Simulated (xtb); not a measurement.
**Si2H5O: polarizability calculation**

Si2H5O, multiplicity 2, SMILES [SiH2]O[SiH3], computed with PTB (xtb 6.7.1 later snapshot).

The geometry comes from this level: PBE0-D4/def2-TZVP.

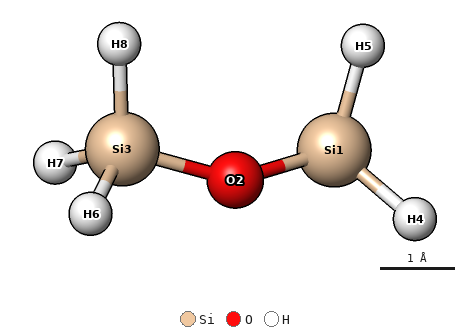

*The structure (ball-and-stick view, seen at a tilt; atoms are numbered from 1 in the order of the input).*

Bond lengths as drawn: H–Si 1.48 to 1.49 Å and O–Si 1.64 Å.

Input file (input.xyz):
```
8

Si    -1.281200     0.933000    -0.865900
O     -0.352300    -0.279200    -0.276900
Si     0.765000    -0.723000     0.835900
H     -1.902800     0.458100    -2.133600
H     -0.440600     2.142000    -1.118700
H      1.291900    -2.054600     0.453100
H      0.138100    -0.799300     2.180400
H      1.874100     0.266000     0.869800
```

File .CHRG:
```
0
```

File .UHF:
```
1
```

Machine: 1 thread of Arm Neoverse V1, 24 GiB of memory available, shared host.

Launch command:
```bash
xtb input.xyz --alpha --ptb -P 1 > input.out 2> xtb.err
```

What the program printed:
```
* xtb version 6.7.1
   ID    Z sym.   atoms
    1   14 Si     1, 3
    2    8 O      2
    3    1 H      4-8

           -------------------------------------------------
          |                Calculation Setup                |
           -------------------------------------------------

          program call               : xtb input.xyz --alpha --ptb -P 1
          coordinate file            : input.xyz
          omp threads                :                     1

           -------------------------------------------------
          |                      P T B                      |
           -------------------------------------------------

                              @@@ @

          ...................................................
          :                      SETUP                      :
          :.................................................:
          :  # atomic orbitals                  64          :
          :  # shells                           30          :
          :  # electrons                        19          :
          :  # open shells                       1          :
          :  max. iterations                     2          :
          :  Hamiltonian                       PTB          :
          :  PC potential                    false          :
          :  electronic temp.          300.0000000     K    :
          :  -> integral cutoff          0.2500000E+02      :
          :  verbosity level                     2          :
          ...................................................

          --- Calculation progress: ---
              1st iteration...
              2nd iteration...
          --- Two-step SCF done. ---

           -------------------------------------------------
          |                Property Printout                |
           -------------------------------------------------

    * Orbital Energies and Occupations

         #    Occupation            Energy/Eh            Energy/eV
      -------------------------------------------------------------
         1        2.0000           -1.1790674             -32.0841
         2        2.0000           -0.7593960             -20.6642
         3        2.0000           -0.6770847             -18.4244
         4        2.0000           -0.5395521             -14.6820
         5        2.0000           -0.5315453             -14.4641
         6        2.0000           -0.5022597             -13.6672
         7        2.0000           -0.3871728             -10.5355
         8        2.0000           -0.3727148             -10.1421
         9        2.0000           -0.3658742              -9.9559
        10        1.0000           -0.0999069              -2.7186 (HOMO)
        11                          0.1241785               3.3791 (LUMO)
        12                          0.2483868               6.7589
        13                          0.2577466               7.0136
        14                          0.2709817               7.3738
        15                          0.2855484               7.7702
        16                          0.3137373               8.5372
        17                          0.3459146               9.4128
        18                          0.3827944              10.4164
        19                          0.4012790              10.9194
        20                          0.4441345              12.0855
        21                          0.4771983              12.9852
       ...                                ...                  ...
        64                        134.7012368            3665.4072
      -------------------------------------------------------------
                  HL-Gap            0.2240854 Eh            6.0977 eV
             Fermi-level            0.0000000 Eh            0.0000 eV

    * Atomic partial charges (q)     Shell populations (p)
    ------------------------------------------------------------------------------------
      #  sym   q                     1          2          3          4          5
    ------------------------------------------------------------------------------------
      1  Si    0.52075               0.74319    0.23877    1.63982    0.48605    0.37142
      2  O    -0.58795               1.15005    0.40463    3.51233    1.48959    0.03136
      3  Si    0.52841               0.62439    0.18643    1.72624    0.45843    0.47610
      4  H    -0.09435               0.75972    0.24844    0.08619
      5  H    -0.10882               0.76607    0.25552    0.08723
      6  H    -0.07710               0.78031    0.23818    0.05861
      7  H    -0.08824               0.78810    0.24152    0.05862
      8  H    -0.09269               0.78791    0.24534    0.05944
    ------------------------------------------------------------------------------------
      total:   0.00000

Wiberg/Mayer (AO) data.
largest (>0.10) Wiberg bond orders for each atom

 ---------------------------------------------------------------------------
     #   Z sym  total        # sym  WBO       # sym  WBO       # sym  WBO
 ---------------------------------------------------------------------------
     1  14      2.852 --     2      0.974     4      0.922     5      0.920
     2   8      2.109 --     1      0.974     3      0.941
     3  14      3.830 --     6      0.955     7      0.955     8      0.950
                             2      0.941
     4   1      0.992 --     1      0.922
     5   1      1.002 --     1      0.920
     6   1      1.027 --     3      0.955
     7   1      1.028 --     3      0.955
     8   1      1.033 --     3      0.950
 ---------------------------------------------------------------------------

Topologies differ in total number of bonds
Writing topology from bond orders to xtbtopo.mol

 --------------------------------------
    Molecular dipole moment (a.u.)
    X        Y        Z
 --------------------------------------
    0.0004   0.1349   0.0675
 --------------------------------------
    Total dipole moment (a.u. / Debye):
    0.1509   0.3835

 --------------------------------------
    Molecular quadrupole tensor: (a.u.)
         X         Y         Z
    X    0.3818
    Y    0.0988   -0.2412
    Z   -1.3590    0.3532   -0.1406

 --------------------------------------
    Numerical polarizability tensor: (a.u.)
         X         Y         Z
    X   47.7682   -2.9644    9.9025
    Y   -2.9644   52.6569   -6.0186
    Z    9.9025   -6.0186   47.2466
 --------------------------------------
    Total isotropic dipole polarizability (a.u. / Å³):
   49.2239   7.2942

------------------------------------------------------------------------
------------------------------------------------------------------------
 total:
 *  cpu-time:     0 d,  0 h,  0 min,  0.020 sec
 * ratio c/w:     1.000 speedup
 SCF:
 *  cpu-time:     0 d,  0 h,  0 min,  0.018 sec
 * ratio c/w:     1.000 speedup
```

Key numbers:

```tsv
quantity	value
outcome	converged
electrons treated	19
dipole moment	0.38 D
peak memory	0.076 GiB
```

Further notes kept with the run: no spin polarisation: high-spin states lie too high.
